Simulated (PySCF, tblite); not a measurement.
# C₃H₇NO: protonation, part 3 of 3

tblite 0.8.0 and PySCF 2.14.0. Atoms count from 0.

### Step 17. Harmonic vibrations (C₃H₈NO+, C[NH2+]C(C)=O): PBE0-D3(BJ)/def2-SVP

The job: settings as JSON, then the geometry in Å.

```
{"job": {"xc": "PBE0", "basis": "def2-SVP", "d3": "d3bj", "grid": 2, "kind": "hessian"}, "charge": 1, "multiplicity": 1}
C      1.932700     0.149179    -0.024496
N      0.582987    -0.389961    -0.330982
C     -0.580137     0.353015     0.422451
C     -1.925956    -0.086457    -0.014397
O     -0.245982     1.150125     1.217651
H      1.971302     1.199835    -0.333617
H      2.100492     0.085286     1.056254
H      2.679855    -0.440708    -0.568657
H      0.526920    -1.387875    -0.081186
H     -2.674873     0.379875     0.637329
H     -2.027460    -1.182248     0.026942
H     -2.109843     0.232952    -1.054102
H      0.393881    -0.357100    -1.342145
```

What it wrote:

```text
coarse grid: 10368 points
cycle   1  E = -248.1941277833  dE =  8.431e-01  |g| = 8.494e-01  |ddm| = 3.447e+00
cycle   2  E = -247.4928334102  dE =  7.013e-01  |g| = 2.083e+00  |ddm| = 2.520e+00
cycle   3  E = -248.3530217054  dE = -8.602e-01  |g| = 8.706e-02  |ddm| = 1.818e+00
cycle   4  E = -248.3540494574  dE = -1.028e-03  |g| = 6.480e-02  |ddm| = 1.318e-01
cycle   5  E = -248.3550190045  dE = -9.695e-04  |g| = 8.956e-03  |ddm| = 5.869e-02
cycle   6  E = -248.3550325680  dE = -1.356e-05  |g| = 4.364e-03  |ddm| = 8.751e-03
cycle   7  E = -248.3550361845  dE = -3.616e-06  |g| = 1.028e-03  |ddm| = 3.590e-03
final grid: 98800 points
cycle   8  E = -248.3914902226  dE = -1.063e-05  |g| = 1.245e-02  |ddm| = 2.223e-02
cycle   9  E = -248.3914067478  dE =  8.347e-05  |g| = 2.424e-02  |ddm| = 2.676e-02
cycle  10  E = -248.3915212357  dE = -1.145e-04  |g| = 2.282e-03  |ddm| = 1.886e-02
cycle  11  E = -248.3915224007  dE = -1.165e-06  |g| = 1.088e-04  |ddm| = 1.910e-03
cycle  12  E = -248.3915224026  dE = -1.890e-09  |g| = 7.087e-05  |ddm| = 1.680e-04
cycle  13  E = -248.3915224037  dE = -1.109e-09  |g| = 1.497e-05  |ddm| = 6.379e-05
cycle  14  E = -248.3915224037  dE = -4.144e-11  |g| = 5.295e-06  |ddm| = 1.605e-05
converged SCF energy = -248.3915224037

mode    cm-1
  1      33.4
  2      87.5
  3     193.8
  4     266.0
  5     394.3
  6     490.0
  7     595.3
  8     620.8
  9     782.6
 10     971.6
 11     997.7
 12    1011.3
 13    1119.2
 14    1133.2
 15    1150.3
 16    1325.4
 17    1349.5
 18    1379.4
 19    1418.5
 20    1437.7
 21    1439.7
 22    1469.5
 23    1472.7
 24    1596.3
 25    2018.5
 26    3062.8
 27    3107.8
 28    3155.4
 29    3213.7
 30    3232.4
 31    3239.2
 32    3431.8
 33    3490.4
ZPE 303.179  H(298)-E 323.194  G(298)-E 224.813 kJ/mol  S 329.97 J/(mol K)
```

Wall time 5.5 min (1 thread of Arm Neoverse N1, shared host); peak memory 1.6 GiB.

Zero-point energy 303.18 kJ/mol (xTB gave 289.74).

### Step 18. Single point (C3H8NO+, C[NH2+]C(C)=O): wB97X-D3(BJ)/def2-TZVP

Geometry: PBE0-D3(BJ)/def2-SVP.

The job, as its differences from that of step 17:

```diff
@@ -1,2 +1,2 @@
-{"job": {"xc": "PBE0", "basis": "def2-SVP", "d3": "d3bj", "grid": 2, "kind": "hessian"}, "charge": 1, "multiplicity": 1}
+{"job": {"kind": "sp", "xc": "wB97X", "basis": "def2-TZVP", "d3": "d3bj", "grid": 2}, "charge": 1, "multiplicity": 1}
 C      1.932700     0.149179    -0.024496
```

What it wrote:

```text
coarse grid: 10368 points
cycle   1  E = -248.8594483009  dE =  1.075e+00  |g| = 9.339e-01  |ddm| = 2.435e+00
cycle   2  E = -248.6540982928  dE =  2.054e-01  |g| = 1.515e+00  |ddm| = 1.229e+00
cycle   3  E = -249.0561350132  dE = -4.020e-01  |g| = 6.190e-02  |ddm| = 7.203e-01
cycle   4  E = -249.0570832514  dE = -9.482e-04  |g| = 3.536e-02  |ddm| = 8.240e-02
cycle   5  E = -249.0573488773  dE = -2.656e-04  |g| = 9.328e-03  |ddm| = 3.313e-02
cycle   6  E = -249.0573805453  dE = -3.167e-05  |g| = 4.046e-03  |ddm| = 1.234e-02
cycle   7  E = -249.0573866157  dE = -6.070e-06  |g| = 1.276e-03  |ddm| = 5.564e-03
final grid: 98800 points
cycle   8  E = -249.0457018823  dE = -4.791e-05  |g| = 5.543e-03  |ddm| = 3.056e-02
cycle   9  E = -249.0456990338  dE =  2.848e-06  |g| = 7.112e-03  |ddm| = 5.610e-03
cycle  10  E = -249.0457073176  dE = -8.284e-06  |g| = 5.414e-04  |ddm| = 3.301e-03
cycle  11  E = -249.0457073772  dE = -5.957e-08  |g| = 2.166e-04  |ddm| = 4.299e-04
cycle  12  E = -249.0457073891  dE = -1.193e-08  |g| = 3.093e-05  |ddm| = 1.775e-04
cycle  13  E = -249.0457073896  dE = -5.402e-10  |g| = 8.774e-06  |ddm| = 6.649e-05
converged SCF energy = -249.0457073896
```

It took 18 s on 1 thread of Arm Neoverse N1, shared host; peak memory 0.66 GiB.

### Step 19. Single point (C₃H₈NO+, C[NH2+]C(C)=O): wB97X-D3(BJ)/def2-TZVP in diethylether

Geometry: PBE0-D3(BJ)/def2-SVP.

The job, as its differences from that of step 18:

```diff
@@ -1,2 +1,2 @@
-{"job": {"kind": "sp", "xc": "wB97X", "basis": "def2-TZVP", "d3": "d3bj", "grid": 2}, "charge": 1, "multiplicity": 1}
+{"job": {"kind": "sp", "xc": "wB97X", "basis": "def2-TZVP", "d3": "d3bj", "grid": 2, "solvent": "diethylether"}, "charge": 1, "multiplicity": 1}
 C      1.932700     0.149179    -0.024496
```

What it wrote:

```text
final grid: 98800 points
cycle   1  E = -249.1283621241  dE = -1.475e-03  |g| = 4.654e-02  |ddm| = 1.546e-01
cycle   2  E = -249.1281952522  dE =  1.669e-04  |g| = 5.947e-02  |ddm| = 5.887e-02
cycle   3  E = -249.1287852234  dE = -5.900e-04  |g| = 3.394e-03  |ddm| = 2.593e-02
cycle   4  E = -249.1287897478  dE = -4.524e-06  |g| = 1.393e-03  |ddm| = 8.209e-03
cycle   5  E = -249.1287903346  dE = -5.868e-07  |g| = 5.819e-04  |ddm| = 2.350e-03
cycle   6  E = -249.1287904146  dE = -7.999e-08  |g| = 9.342e-05  |ddm| = 7.820e-04
cycle   7  E = -249.1287904180  dE = -3.398e-09  |g| = 3.443e-05  |ddm| = 2.452e-04
converged SCF energy = -249.1287904180
```

Run time: 17 s. Hardware: 1 thread of Arm Neoverse N1, shared host; peak memory 0.79 GiB.

### Step 20. Protonation: wB97X-D3(BJ)/def2-TZVP

This step combines the energies above: geometries from PBE0-D3(BJ)/def2-SVP, zero-point and thermal terms from PBE0-D3(BJ)/def2-SVP.

The job: settings as JSON, then the geometry in Å.

```
{"job": {"kind": "pa", "geom": {"xc": "PBE0", "basis": "def2-SVP", "d3": "d3bj", "grid": 1}, "hess": 1, "level": {"xc": "wB97X", "basis": "def2-TZVP", "d3": "d3bj", "solvents": ["diethylether"]}}, "charge": 0, "multiplicity": 1}
C      1.886811     0.089048     0.220681
N      0.534901    -0.378345     0.080493
C     -0.527520     0.473545     0.034015
C     -1.877657    -0.188482    -0.127925
O     -0.411312     1.680696     0.111938
H      1.844550     1.184713     0.279882
H      2.361456    -0.296895     1.137747
H      2.510729    -0.194572    -0.642888
H      0.362856    -1.370954     0.008567
H     -2.527454     0.139044     0.695781
H     -1.841772    -1.286889    -0.145975
H     -2.333837     0.172496    -1.060974
```

Output (the driver's rows laid out field by field):

```text
protonation site by site, wB97X-D3(BJ)/def2-TZVP // PBE0-D3(BJ)/def2-SVP

row 1
  formula                 C3H8NO
  charge                  1
  multiplicity            1
  smiles                  C/[NH+]=C(/C)O
  kept                    yes
  pieces                  1
  point_group             C1
  atom                    4
  element                 O
  electronic              931.84
  enthalpy                902.13
  free_energy             869.17
  solution                diethylether 1042.52
  share_gas               1.0
  share_solution          diethylether 1.0

row 2
  formula                 C3H8NO
  charge                  1
  multiplicity            1
  smiles                  C[NH2+]C(C)=O
  kept                    yes
  pieces                  1
  point_group             C1
  atom                    1
  element                 N
  electronic              863.39
  enthalpy                835.02
  free_energy             804.06
  solution                diethylether 998.6
  share_gas               3.919e-12
  share_solution          diethylether 2.021e-08
```

It took 19 min on 1 thread of Arm Neoverse N1, shared host; peak memory 0.79 GiB.

Energy given off on adding a proton (kJ/mol, gas phase, 298 K for the thermal columns):

```tsv
site	product	electronic	enthalpy	free energy
O4	C/[NH+]=C(/C)O	931.8	902.1	869.2
N1	C[NH2+]C(C)=O	863.4	835.0	804.1
```

Free energies in a continuum (kJ/mol, same sign; the bare proton is left unsolvated, so these are no solution acidities or basicities): diethylether: O4 1042.5, N1 998.6.

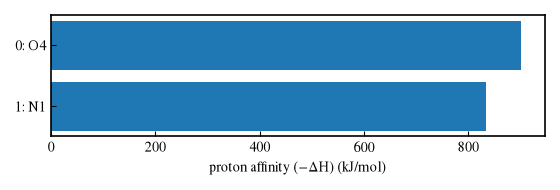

Energy given off on adding a proton, as enthalpies.

### Step 21. What came out

The summary covers parts 1 to 3.

| quantity | value |
| --- | --- |
| strongest single infrared mode (GFN2-xTB) | 1744 cm⁻¹, 492 km/mol |
| zero-point energy (GFN2-xTB) | 62.2 kcal/mol |
| rotational constants (main isotopes) | 10.07, 3.88, 2.90 GHz |
| surface potential, least and greatest | -2.09 V and 2.22 V |
| proton affinity (−ΔH), O4 (wB97X-D3(BJ)/def2-TZVP) | 902.1 kJ/mol |
| proton affinity (−ΔH), N1 (wB97X-D3(BJ)/def2-TZVP) | 835.0 kJ/mol |

In words: The lowest mode is imaginary (81i cm⁻¹), so the xTB geometry is not a minimum. The strongest single mode, at 1744 cm⁻¹, moves mainly C2 and O4. GFN2-xTB is a fitted tight-binding method: band positions and strengths are rough. Its intensities can rank the bands wrongly. Over 3 steps the energy fell by 0.022 eV; of the close pairs, C3–H10 changed most, 1.086 to 1.099 Å (PBE0/def2-SVP). At wB97X-D3(BJ)/def2-TZVP the proton affinity (−ΔH) runs from 835.0 kJ/mol (N1) to 902.1 kJ/mol (O4).
